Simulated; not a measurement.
# Be3B2Se: from a guess to a relaxed structure, part 2 of 2

Aim: relax a trial structure of Be3B2Se and see where it ends.

DFT PBE, scalar-relativistic, plane waves, PAW. The steps go on from the part before.

### 4 Relaxation on the finer mesh

The end of the coarse run is made exact in the group found at a tolerance of 0.06 Å and reduced to its primitive cell.

File input.yaml:

```yaml
crystal:
  lattice:
    - [3.8530208633, 0.0, 0.0]
    - [-1.9265104316, 3.3368139489, 0.0]
    - [0.0, 0.0, 5.1253644222]
  atoms:
    - { symbol: Be, position: [0.3333333333, 0.6666666667, 0.5] }
    - { symbol: Be, position: [0.6666666667, 0.3333333333, 0.5] }
    - { symbol: Be, position: [0.0, 0.0, 0.5] }
    - { symbol: B, position: [0.3333333333, 0.6666666667, 0.0] }
    - { symbol: B, position: [0.6666666667, 0.3333333333, 0.0] }
    - { symbol: Se, position: [0.0, 0.0, 0.0] }
basis:
  ecutwfc: 420
kpoints:
  mp_grid: { grid: [12, 12, 8] }
hamiltonian:
  xc: pbe
scf:
  occupations: { method: gaussian, width: 0.1 }
output:
  forces: true
  stress: true
  eigenvalues: true
relax:
  adjacent_minimum: "off"
  f_tol: 0.01
  max_steps: 80
  cell: { stress_tol: 0.05 }
```

Run with:

```console
dft run input.yaml --threads 1 --pin off --max-ram 2048MiB --backend cpu --events-out ev --progress --plain --runs-dir out
```

Standard output:

```text
Warning: RAYON_NUM_THREADS=1 ignored (pool sized by the plan → 1); use --threads N
Engine: dft, aarch64-unknown-linux-gnu
Pseudopotentials: kind: paw
Pseudopotential: Be, paw, valence charge 2, recommended cutoff 420 eV (normal), Be.paw
Pseudopotential: B, paw, valence charge 3, recommended cutoff 420 eV (normal), B.paw
Pseudopotential: Se, paw, valence charge 16, recommended cutoff 420 eV (normal), Se.paw
Functional definition: PBE
  parameter kappa = 0.804
  parameter beta = 0.06672455060314922
  exchange = pbe_x(kappa = kappa, mu = beta*pi^2/3)
  correlation = pbe_c(beta = beta)
Crystal: 6 atoms, lattice volume = 65.896 Å³
Basis set: ecut = 420 eV, 1277 PW (Γ), exchange–correlation on 54×54×72 points (8 copies of the dense FFT grid, shifted against one another)
Bands: 20, of which v1, the nominal top of the filled ones, is band 14 counted from 1 (13 counted from 0)
Symmetry: 24 space group operations
Space group: P6/mmm (ITA 191), of the structure as read, at distance tolerance 4.0e-5 Å
k-points: 95 of 1152
Non-local potential: Be, projectors of the file, l = 0: 2, l = 1: 2, l = 2: 1
Non-local potential: B, projectors of the file, l = 0: 2, l = 1: 2, l = 2: 1
Non-local potential: Se, projectors of the file, l = 0: 2, l = 1: 2, l = 2: 3, l = 3: 1
PAW form: soft (Blöchl's): semilocal exchange-correlation on the pseudo side does not see the compensation charge
PAW one-centre angular grid: Be, 110 points (default); XC on 64 Gauss nodes
PAW one-centre angular grid: B, 110 points (default); XC on 64 Gauss nodes
PAW one-centre angular grid: Se, 590 points (default); XC on 64 Gauss nodes
Initial density: superposition of atomic densities (neutral atoms: chi_scale 0, normalization atom), corrected by the library's trained network
Initial wavefunctions: pseudopotential atomic-orbital guess
Functional: x = pbe(κ = 0.804, μ = 0.2195149727645171), c = pbe(β = 0.06672455060314922)
SCF iter   1: F=—  HF=-6051.817472 eV  |F-HF|=—  |Δ(HF+E_count)|=         —  Δρ=6.22e-3  dr2=3.91e-2  ethr=1.77e-3  ⟨swp⟩=5.3  Hψ=9453  notcnv=0
preconditioner: auto → Kerker (q_TF=auto, 2.366 Å⁻¹)  [metal: Δε(μ)=0.076 eV  Ē_g=8.901 eV  σ=0.100 eV  W_gap=0.41  n_scr=20 (ndim 8)  ℏωp=19.4 eV  f_vac=0.000  D(μ)=1.69/eV (n_scr^D=8)]
SCF iter   2: F=—  HF=-6051.808960 eV  |F-HF|=—  |Δ(HF+E_count)|=   8.51e-3  Δρ=2.92e-3  dr2=7.82e-3  ethr=1.40e-4  ⟨swp⟩=1.1  Hψ=2666  notcnv=0  defer=2
SCF iter   3: F=—  HF=-6051.807094 eV  |F-HF|=—  |Δ(HF+E_count)|=   1.87e-3  Δρ=6.49e-4  dr2=4.17e-4  ethr=2.79e-5  ⟨swp⟩=2.4  Hψ=2820  notcnv=0  defer=2
SCF iter   4: F=—  HF=-6051.806998 eV  |F-HF|=—  |Δ(HF+E_count)|=   9.54e-5  Δρ=2.87e-4  dr2=4.99e-5  ethr=1.49e-6  ⟨swp⟩=2.1  Hψ=2946  notcnv=0  defer=3
SCF iter   5: F=—  HF=-6051.807019 eV  |F-HF|=—  |Δ(HF+E_count)|=   2.11e-5  Δρ=4.74e-5  dr2=1.85e-6  ethr=1.78e-7  ⟨swp⟩=2.8  Hψ=2984  notcnv=0  defer=5
SCF iter   6: F=—  HF=-6051.807019 eV  |F-HF|=—  |Δ(HF+E_count)|=   1.73e-7  Δρ=1.47e-5  dr2=2.71e-7  ethr=6.61e-9  ⟨swp⟩=2.4  Hψ=2554  notcnv=0  defer=6
SCF iter   7: F=-6051.807019 eV  HF=-6051.807019 eV  |F-HF|=1.07e-9  |Δ(HF+E_count)|=   3.30e-8  Δρ=2.85e-6  dr2=5.26e-9  ethr=3.57e-10  ⟨swp⟩=6.7  Hψ=7012  notcnv=0
SCF 1 converged in 7 iterations: F = -6051.807019 eV  dr2 = 5.26e-9
relax step   1: F+E_penalty+E_count = -6051.80701935 eV  Δ(F+E_penalty+E_count) = +0.000e0 eV  max|allowed force component| = 1.110e-16 eV/Å  Δτ_max = 0.0000 Å  P = +0.716 GPa  Ω = 65.896 Å³  (7 SCF iters, dr2 threshold 1.00e-7 eV, accepted)
Crystal: 6 atoms, lattice volume = 65.426 Å³
Initial density: handed on by an earlier stage of this run
Initial wavefunctions: those handed on with the density
iter 1 solved again at ethr=1.08e-5 eV; its pass at ethr=3.10e-3 eV (dr2=3.01e-3 eV) is discarded
SCF iter   1: F=—  HF=-6051.821932 eV  |F-HF|=—  |Δ(HF+E_count)|=         —  Δρ=2.03e-3  dr2=3.05e-3  ethr=1.08e-5  ⟨swp⟩=1.1  Hψ=11116  notcnv=0
preconditioner: auto → Kerker (q_TF=auto, 2.368 Å⁻¹)  [metal: Δε(μ)=0.003 eV  Ē_g=8.870 eV  σ=0.100 eV  W_gap=0.02  n_scr=20 (ndim 8)  ℏωp=19.5 eV  f_vac=0.000  D(μ)=1.98/eV (n_scr^D=20)]
SCF iter   2: F=—  HF=-6051.821468 eV  |F-HF|=—  |Δ(HF+E_count)|=   4.65e-4  Δρ=1.18e-3  dr2=9.80e-4  ethr=1.08e-5  ⟨swp⟩=1.0  Hψ=1900  notcnv=0
SCF iter   3: F=—  HF=-6051.821250 eV  |F-HF|=—  |Δ(HF+E_count)|=   2.18e-4  Δρ=2.46e-4  dr2=5.31e-5  ethr=3.50e-6  ⟨swp⟩=2.0  Hψ=3164  notcnv=0
SCF iter   4: F=—  HF=-6051.821211 eV  |F-HF|=—  |Δ(HF+E_count)|=   3.81e-5  Δρ=7.56e-5  dr2=3.05e-6  ethr=1.90e-7  ⟨swp⟩=2.0  Hψ=3141  notcnv=0
SCF iter   5: F=-6051.821212 eV  HF=-6051.821211 eV  |F-HF|=1.01e-7  |Δ(HF+E_count)|=   4.20e-8  Δρ=2.68e-5  dr2=2.45e-7  ethr=2.14e-9  ⟨swp⟩=5.1  Hψ=8375  notcnv=0
SCF 2 converged in 5 iterations: F = -6051.821212 eV  dr2 = 2.45e-7
relax step   2: F+E_penalty+E_count = -6051.82121151 eV  Δ(F+E_penalty+E_count) = -1.419e-2 eV  max|allowed force component| = 1.072e-16 eV/Å  Δτ_max = 0.0000 Å  P = +0.710 GPa  Ω = 65.426 Å³  energy of the carried Pulay correction = +1.780e-4 eV  (5 SCF iters, dr2 threshold 6.00e-7 eV, accepted)
Crystal: 6 atoms, lattice volume = 65.544 Å³
iter 1 solved again at ethr=8.96e-5 eV; its pass at ethr=3.10e-3 eV (dr2=2.51e-2 eV) is discarded
SCF iter   1: F=—  HF=-6051.836535 eV  |F-HF|=—  |Δ(HF+E_count)|=         —  Δρ=5.27e-3  dr2=2.55e-2  ethr=8.96e-5  ⟨swp⟩=1.1  Hψ=12770  notcnv=0
preconditioner: auto → Kerker (q_TF=auto, 2.368 Å⁻¹)  [metal: Δε(μ)=0.066 eV  Ē_g=8.783 eV  σ=0.100 eV  W_gap=0.35  n_scr=20 (ndim 8)  ℏωp=19.5 eV  f_vac=0.000  D(μ)=1.39/eV (n_scr^D=8)]
SCF iter   2: F=—  HF=-6051.832420 eV  |F-HF|=—  |Δ(HF+E_count)|=   4.12e-3  Δρ=3.14e-3  dr2=8.50e-3  ethr=8.96e-5  ⟨swp⟩=1.0  Hψ=1900  notcnv=0
SCF iter   3: F=—  HF=-6051.830285 eV  |F-HF|=—  |Δ(HF+E_count)|=   2.13e-3  Δρ=3.73e-4  dr2=1.01e-4  ethr=3.03e-5  ⟨swp⟩=1.8  Hψ=2617  notcnv=0
SCF iter   4: F=—  HF=-6051.830200 eV  |F-HF|=—  |Δ(HF+E_count)|=   8.49e-5  Δρ=1.37e-4  dr2=1.70e-5  ethr=3.61e-7  ⟨swp⟩=2.0  Hψ=3091  notcnv=0
SCF iter   5: F=—  HF=-6051.830184 eV  |F-HF|=—  |Δ(HF+E_count)|=   1.62e-5  Δρ=5.09e-5  dr2=1.31e-6  ethr=6.08e-8  ⟨swp⟩=2.0  Hψ=3150  notcnv=0
SCF iter   6: F=-6051.830184 eV  HF=-6051.830184 eV  |F-HF|=2.57e-8  |Δ(HF+E_count)|=   1.90e-7  Δρ=1.35e-5  dr2=7.54e-8  ethr=2.14e-9  ⟨swp⟩=5.7  Hψ=8721  notcnv=0
SCF 3 converged in 6 iterations: F = -6051.830184 eV  dr2 = 7.54e-8
relax step   3: F+E_penalty+E_count = -6051.83018399 eV  Δ(F+E_penalty+E_count) = -8.972e-3 eV  max|allowed force component| = 3.932e-17 eV/Å  Δτ_max = 0.0000 Å  P = -0.927 GPa  Ω = 65.544 Å³  energy of the carried Pulay correction = +1.069e-5 eV  (6 SCF iters, dr2 threshold 6.00e-7 eV, accepted)
Crystal: 6 atoms, lattice volume = 64.800 Å³
iter 1 solved again at ethr=1.98e-5 eV; its pass at ethr=3.10e-3 eV (dr2=5.55e-3 eV) is discarded
SCF iter   1: F=—  HF=-6051.834123 eV  |F-HF|=—  |Δ(HF+E_count)|=         —  Δρ=1.80e-3  dr2=5.42e-3  ethr=1.98e-5  ⟨swp⟩=2.0  Hψ=10512  notcnv=0
preconditioner: auto → Kerker (q_TF=auto, 2.372 Å⁻¹)  [metal: Δε(μ)=0.005 eV  Ē_g=8.852 eV  σ=0.100 eV  W_gap=0.03  n_scr=20 (ndim 8)  ℏωp=19.6 eV  f_vac=0.000  D(μ)=1.51/eV (n_scr^D=8)]
SCF iter   2: F=—  HF=-6051.833152 eV  |F-HF|=—  |Δ(HF+E_count)|=   9.72e-4  Δρ=9.73e-4  dr2=1.56e-3  ethr=1.94e-5  ⟨swp⟩=1.0  Hψ=1900  notcnv=0
SCF iter   3: F=—  HF=-6051.832758 eV  |F-HF|=—  |Δ(HF+E_count)|=   3.94e-4  Δρ=1.58e-4  dr2=1.91e-5  ethr=5.56e-6  ⟨swp⟩=2.6  Hψ=2995  notcnv=0
SCF iter   4: F=—  HF=-6051.832700 eV  |F-HF|=—  |Δ(HF+E_count)|=   5.71e-5  Δρ=9.41e-5  dr2=4.85e-6  ethr=6.82e-8  ⟨swp⟩=2.0  Hψ=3161  notcnv=0
SCF iter   5: F=-6051.832699 eV  HF=-6051.832699 eV  |F-HF|=6.08e-8  |Δ(HF+E_count)|=   1.03e-6  Δρ=1.80e-5  dr2=2.25e-7  ethr=2.14e-9  ⟨swp⟩=3.1  Hψ=7381  notcnv=0
SCF 4 converged in 5 iterations: F = -6051.832699 eV  dr2 = 2.25e-7
relax step   4: F+E_penalty+E_count = -6051.83269936 eV  Δ(F+E_penalty+E_count) = -2.515e-3 eV  max|allowed force component| = 2.914e-16 eV/Å  Δτ_max = 0.0000 Å  P = +0.431 GPa  Ω = 64.800 Å³  energy of the carried Pulay correction = +3.962e-4 eV  (5 SCF iters, dr2 threshold 6.00e-7 eV, accepted)
Crystal: 6 atoms, lattice volume = 65.140 Å³
iter 1 solved again at ethr=2.03e-6 eV; its pass at ethr=3.10e-3 eV (dr2=5.70e-4 eV) is discarded
SCF iter   1: F=—  HF=-6051.833170 eV  |F-HF|=—  |Δ(HF+E_count)|=         —  Δρ=4.93e-4  dr2=5.75e-4  ethr=2.03e-6  ⟨swp⟩=2.0  Hψ=10183  notcnv=0
preconditioner: auto → Kerker (q_TF=auto, 2.370 Å⁻¹)  [metal: Δε(μ)=0.038 eV  Ē_g=8.837 eV  σ=0.100 eV  W_gap=0.21  n_scr=20 (ndim 8)  ℏωp=19.5 eV  f_vac=0.000  D(μ)=1.46/eV (n_scr^D=8)]
SCF iter   2: F=—  HF=-6051.833074 eV  |F-HF|=—  |Δ(HF+E_count)|=   9.63e-5  Δρ=2.57e-4  dr2=1.60e-4  ethr=2.03e-6  ⟨swp⟩=1.0  Hψ=1900  notcnv=0
SCF iter   3: F=—  HF=-6051.832993 eV  |F-HF|=—  |Δ(HF+E_count)|=   8.13e-5  Δρ=6.18e-5  dr2=3.74e-6  ethr=5.73e-7  ⟨swp⟩=2.7  Hψ=3277  notcnv=0
SCF iter   4: F=-6051.832991 eV  HF=-6051.832991 eV  |F-HF|=4.31e-8  |Δ(HF+E_count)|=   2.16e-6  Δρ=3.54e-5  dr2=5.13e-7  ethr=1.84e-9  ⟨swp⟩=6.8  Hψ=9992  notcnv=0
SCF 5 converged in 4 iterations: F = -6051.832991 eV  dr2 = 5.13e-7
relax step   5: F+E_penalty+E_count = -6051.83299056 eV  Δ(F+E_penalty+E_count) = -2.912e-4 eV  max|allowed force component| = 8.018e-17 eV/Å  Δτ_max = 0.0000 Å  P = +0.009 GPa  Ω = 65.140 Å³  energy of the carried Pulay correction = +2.327e-4 eV  (4 SCF iters, dr2 threshold 5.14e-7 eV, accepted)
Initial wavefunctions: pseudopotential atomic-orbital guess (no wavefunctions were taken with the density)
iter 1 solved again at ethr=1.29e-7 eV; its pass at ethr=3.10e-3 eV (dr2=3.60e-5 eV) is discarded
SCF iter   1: F=—  HF=-6051.832943 eV  |F-HF|=—  |Δ(HF+E_count)|=         —  Δρ=2.20e-4  dr2=1.28e-6  ethr=1.29e-7  ⟨swp⟩=2.3  Hψ=13306  notcnv=0
preconditioner: auto → Kerker (q_TF=auto, 2.370 Å⁻¹)  [metal: Δε(μ)=0.039 eV  Ē_g=8.835 eV  σ=0.100 eV  W_gap=0.21  n_scr=20 (ndim 8)  ℏωp=19.5 eV  f_vac=0.000  D(μ)=1.46/eV (n_scr^D=8)]
SCF iter   2: F=—  HF=-6051.832952 eV  |F-HF|=—  |Δ(HF+E_count)|=   8.34e-6  Δρ=1.12e-4  dr2=4.06e-7  ethr=4.57e-9  ⟨swp⟩=1.7  Hψ=2287  notcnv=0
SCF iter   3: F=—  HF=-6051.832970 eV  |F-HF|=—  |Δ(HF+E_count)|=   1.86e-5  Δρ=4.72e-6  dr2=1.10e-8  ethr=1.45e-9  ⟨swp⟩=2.1  Hψ=2691  notcnv=0
SCF iter   4: F=—  HF=-6051.832970 eV  |F-HF|=—  |Δ(HF+E_count)|=   2.49e-9  Δρ=1.77e-6  dr2=8.52e-10  ethr=3.93e-11  ⟨swp⟩=2.8  Hψ=3349  notcnv=0
SCF iter   5: F=—  HF=-6051.832970 eV  |F-HF|=—  |Δ(HF+E_count)|=   2.56e-9  Δρ=4.31e-7  dr2=1.17e-10  ethr=3.04e-12  ⟨swp⟩=2.0  Hψ=3171  notcnv=0
SCF iter   6: F=-6051.832970 eV  HF=-6051.832970 eV  |F-HF|=9.09e-13  |Δ(HF+E_count)|=  7.28e-12  Δρ=8.78e-8  dr2=1.78e-12  ethr=1.00e-12  ⟨swp⟩=4.0  Hψ=6082  notcnv=0
SCF 6 converged in 6 iterations: F = -6051.832970 eV  dr2 = 1.78e-12
relax step   6: F+E_penalty+E_count = -6051.83297031 eV  Δ(F+E_penalty+E_count) = +2.025e-5 eV  max|allowed force component| = 1.449e-16 eV/Å  Δτ_max = 0.0000 Å  P = +0.006 GPa  Ω = 65.140 Å³  stress off target by 6.72e-3 GPa  SCF on the basis re-selected at this cell (its energy is not comparable with the rows above)  (6 SCF iters)
basis re-selected at this cell: Δ(F+E_penalty+E_count) = +2.025e-5 eV, ΔP = -0.003 GPa vs the last step (what re-selecting the basis moved, of the pressure what is left beyond the Pulay correction that the steps carried, after the strain that the cell walked since its last selection, with what the two solves' SCF thresholds leave and, on support functions, any second-order correction that the steps lacked; it is no measure of the basis error at this ecutwfc). This SCF's stress stands 6.72e-3 GPa from its target on what of the cell is left free (relax.cell.stress_tol is 5.00e-2 GPa) and its largest allowed force component is 1.45e-16 eV/Å (relax.f_tol is 1.00e-2 eV/Å): within both
SCF converged after 6 iterations
Free energy (F): -6051.832970 eV
Harris-Foulkes:  -6051.832970 eV  (|F-HF|=9.09e-13)
Internal energy: -6051.825676 eV  (E = F + TS)
E sigma→0 (E₀):  -6051.829323 eV
Entropy (-TS):   -0.007294 eV (-1.216 meV/atom)
Fermi energy:    8.499450 eV
--- Per-component energies (eV) ---
  E_band       = -357.508023
  E_kinetic    = 257.123588
  E_local      = -2952.650433  (includes V_loc(G=0)·N_el)
  E_nonlocal   = -550.513048
  E_hartree    = 1456.022138
  E_xc         = -221.624494
  E_vxc        = -229.065168  (∫ρ·V_xc dr)
  E_paw        = -2248.925968  (= ΣΔE_a)
  E_vpaw       = 205.553369  (= ΣTr[D̂ρ^β])
  E_aug_tail   = -0.000570  (compensation charges beyond the density's cutoff)
  E_ewald      = -1791.256889
  E_smearing   = -0.007294  (= −TS)
  E_closure    = 0.000000  (closes the sum)
  Σ components = -6051.832970   (vs F -6051.832970, Δ=0.00e0)
--- Forces (eV/Å), atoms counted from 1 ---
  atom   1  Be     0.00000000     0.00000000     0.00000000
  atom   2  Be    -0.00000000    -0.00000000     0.00000000
  atom   3  Be     0.00000000     0.00000000     0.00000000
  atom   4  B      0.00000000     0.00000000     0.00000000
  atom   5  B     -0.00000000    -0.00000000     0.00000000
  atom   6  Se     0.00000000     0.00000000     0.00000000
  max |Σ_I F_I| component: 1.85e-17 eV/Å
--- Stress (GPa, compression-positive) ---
        0.006724       0.000000       0.000000
        0.000000       0.006724       0.000000
        0.000000       0.000000       0.004609
  P = ⅓ Tr σ = 0.0060 GPa (0.060 kbar)
--- Band table (eV; the first three rows and the last of 95) ---
  k-point 0: bands = ["-40.8652", "-40.8652", "-40.7317", "-40.7317", "-40.6959", "-8.0564", "1.4139", "2.3251", "3.4694", "3.4694", "4.4164", "5.5237", "5.5237", "7.8656", "9.4968", "10.7724", "10.7724", "10.9633", "10.9633", "10.9749"]
  k-point 1: bands = ["-40.8652", "-40.8652", "-40.7317", "-40.7317", "-40.6959", "-8.0484", "0.8699", "2.9779", "3.4851", "3.4851", "4.5184", "5.5474", "5.5474", "7.8586", "9.5114", "10.6299", "10.6299", "10.8409", "10.8409", "10.9887"]
  k-point 2: bands = ["-40.8652", "-40.8652", "-40.7317", "-40.7317", "-40.6959", "-8.0288", "0.2325", "3.5236", "3.5236", "3.6677", "5.0967", "5.6069", "5.6069", "7.8417", "9.5358", "10.3193", "10.3193", "10.5629", "10.5629", "11.0222"]
  k-point 94: bands = ["-40.8647", "-40.8647", "-40.7318", "-40.7318", "-40.6956", "-6.5935", "-1.4579", "-1.4579", "2.4768", "3.7680", "3.7680", "8.3456", "8.8301", "8.8301", "8.9554", "10.4827", "10.4827", "12.2569", "13.6484", "13.6484"]
--- Relaxed structure (5 steps of the walk, 5 accepted, 1 SCFs on fresh bases) ---
  F+E_penalty+E_count = -6051.83297031 eV   max|allowed force component| = 1.449e-16 eV/Å   (the final SCF, on the basis selected at the relaxed cell)
  cell:  # Å, volume = 65.1401 Å³
    - [3.9006069984848675, -2.922406155799576e-11, 0.0]
    - [-1.9503034992171249, 3.3780247508818766, 0.0]
    - [0.0, 0.0, 4.943712096877254]
  atoms:
    - { symbol: Be, position: [0.3333333333333332, 0.6666666666666664, 0.4999999999999999] }
    - { symbol: Be, position: [0.6666666666666665, 0.33333333333333315, 0.4999999999999999] }
    - { symbol: Be, position: [-1.0756479124502173e-33, -7.5032919606980665e-34, 0.4999999999999999] }
    - { symbol: B, position: [0.3333333333333332, 0.6666666666666664, 0.0] }
    - { symbol: B, position: [0.6666666666666665, 0.33333333333333315, 0.0] }
    - { symbol: Se, position: [2.0732674700934377e-33, 6.156547249906551e-34, 0.0] }
```

Run time: 36 s. Hardware: 1 thread of Arm Neoverse V2, shared host; peak memory 0.41 GiB.

Relaxation path:

| step | energy from step 1 (eV/cell) | largest force component (eV/Å) | pressure (GPa) | volume (Å³) |
| --- | --- | --- | --- | --- |
| 1 | 0.0000 | 0.0000 | 0.72 | 65.90 |
| 2 | -0.0142 | 0.0000 | 0.71 | 65.43 |
| 3 | -0.0232 | 0.0000 | -0.93 | 65.54 |
| 4 | -0.0257 | 0.0000 | 0.43 | 64.80 |
| 5 | -0.0260 | 0.0000 | 0.01 | 65.14 |
| 6 | -0.0260 | 0.0000 | 0.01 | 65.14 |

Step 1 is the start. Step 6 repeats the geometry before it on a plane-wave basis chosen anew for that cell, so its energy need not be comparable with the rows above.

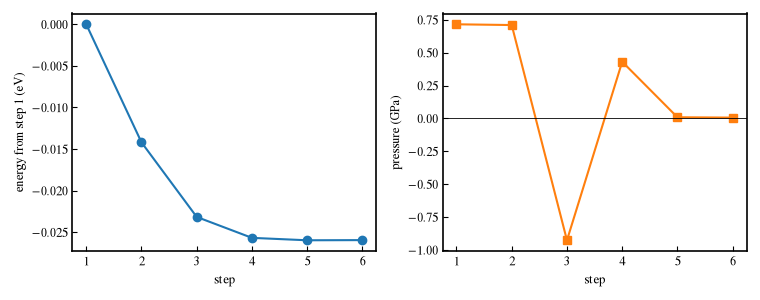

Energy and pressure along the relaxation.

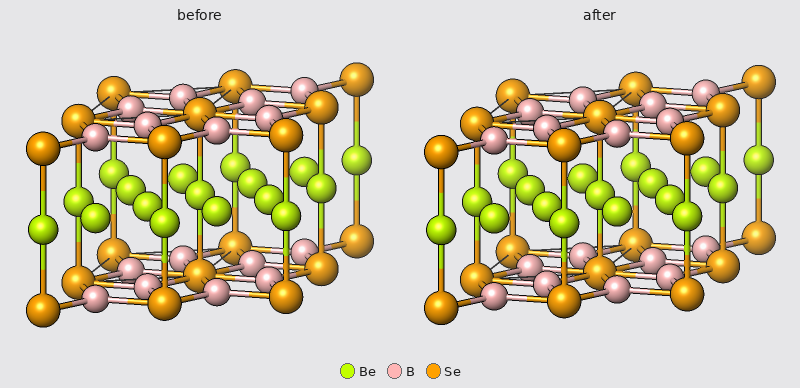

The structure before (left) and after (right) the relaxation, drawn at the same scale.

|  | before | after | change |
| --- | --- | --- | --- |
| a (Å) | 3.853 | 3.901 | +1.2 % |
| b (Å) | 3.853 | 3.901 | +1.2 % |
| c (Å) | 5.125 | 4.944 | -3.5 % |
| volume (Å³/atom) | 10.98 | 10.86 | -1.1 % |
| shortest distance (Å) | 2.225 | 2.252 | +1.2 % |
| space group (0.01 Å) | P6/mmm | P6/mmm | same |

The run keeps the 24 symmetry operations of the start, so it could not have lowered the symmetry.

### 5 Variant: lower_state_search standard

Edit input.yaml of step 4 so:

```diff
@@ -2,5 +2,5 @@
   lattice:
-    - [3.8530208633, 0.0, 0.0]
-    - [-1.9265104316, 3.3368139489, 0.0]
-    - [0.0, 0.0, 5.1253644222]
+    - [3.9006069985, 0.0, 0.0]
+    - [-1.9503034992, 3.3780247509, 0.0]
+    - [0.0, 0.0, 4.9437120969]
   atoms:
@@ -20,10 +20,6 @@
   occupations: { method: gaussian, width: 0.1 }
+  lower_state_search: standard
 output:
   forces: true
+  eigenvalues: true
   stress: true
-  eigenvalues: true
-relax:
-  adjacent_minimum: "off"
-  f_tol: 0.01
-  max_steps: 80
-  cell: { stress_tol: 0.05 }
```

Run with:

```console
dft run input.yaml --threads 1 --pin off --max-ram 2048MiB --backend cpu --events-out ev --progress --plain --runs-dir out
```

Standard output, shortened:

```text
Warning: RAYON_NUM_THREADS=1 ignored (pool sized by the plan → 1); use --threads N
[...]
Pseudopotentials: kind: paw
Pseudopotential: Be, paw, valence charge 2, recommended cutoff 420 eV (normal), Be.paw
Pseudopotential: B, paw, valence charge 3, recommended cutoff 420 eV (normal), B.paw
Pseudopotential: Se, paw, valence charge 16, recommended cutoff 420 eV (normal), Se.paw
Functional definition: PBE
[...]
Crystal: 6 atoms, lattice volume = 65.140 Å³
Basis set: ecut = 420 eV, 1277 PW (Γ), exchange–correlation on 54×54×72 points (8 copies of the dense FFT grid, shifted against one another)
Bands: 20, of which v1, the nominal top of the filled ones, is band 14 counted from 1 (13 counted from 0)
Symmetry: 24 space group operations
Space group: P6/mmm (ITA 191), of the structure as read, at distance tolerance 4.0e-5 Å
k-points: 95 of 1152
[...]
SCF converged after 6 iterations
Free energy (F): -6051.832970 eV
[...]
E sigma→0 (E₀):  -6051.829323 eV
Entropy (-TS):   -0.007294 eV (-1.216 meV/atom)
Fermi energy:    8.499448 eV
[...]
--- Forces (eV/Å), atoms counted from 1 ---
  atom   1  Be     0.00000000    -0.00000000     0.00000000
  atom   2  Be    -0.00000000     0.00000000     0.00000000
  atom   3  Be     0.00000000     0.00000000     0.00000000
  atom   4  B     -0.00000000    -0.00000000     0.00000000
  atom   5  B      0.00000000     0.00000000     0.00000000
  atom   6  Se     0.00000000    -0.00000000     0.00000000
[...]
--- Stress (GPa, compression-positive) ---
        0.006954       0.000000       0.000000
        0.000000       0.006954       0.000000
        0.000000       0.000000       0.004537
  P = ⅓ Tr σ = 0.0061 GPa (0.061 kbar)
--- Band table (eV; the first three rows and the last of 95) ---
  k-point 0: bands = ["-40.8653", "-40.8653", "-40.7318", "-40.7318", "-40.6960", "-8.0564", "1.4138", "2.3251", "3.4694", "3.4694", "4.4164", "5.5238", "5.5238", "7.8657", "9.4968", "10.7724", "10.7724", "10.9633", "10.9633", "10.9749"]
[...]
```

Wall time 5.5 s (1 thread of Arm Neoverse V2, shared host); peak memory 0.38 GiB.

```
    run     ending  energy change  pressure (GPa)  gap (eV)  force (eV/Å)  cycles   time
 step 4  converged              0             0.0      0.00          0.00       -   36 s
variant  converged   0.0 meV/atom             0.0      0.00          0.00       6  5.5 s
```

The changed input (search for lower states) leaves the energy the same to the digits printed.

### 6 What came out

What follows sums up all 2 parts. Changes of volume or cell count from the first structure of part 1.

| quantity | value |
| --- | --- |
| symmetry at the end (tolerance 0.05 Å) | space group P6/mmm (No. 191) |
| conventional cell | a = 3.901 Å, b = 3.901 Å, c = 4.944 Å, α = 90.00°, β = 90.00°, γ = 120.00° |
| volume | 10.86 Å³/atom |
| energy over the elements | +1.23 eV/atom |
| gap on the mesh | none (metal) |

What this shows: The space group P6/mmm (No. 191) is kept, and the volume per atom shrinks by 2.7 % from the first guess. The formation energy is positive, so the separate elements lie lower. No finished test with a distortion of lower symmetry is shown, so the end may be a saddle point. Spin polarisation is off in the runs that give these values; a magnetic solution could lie lower.
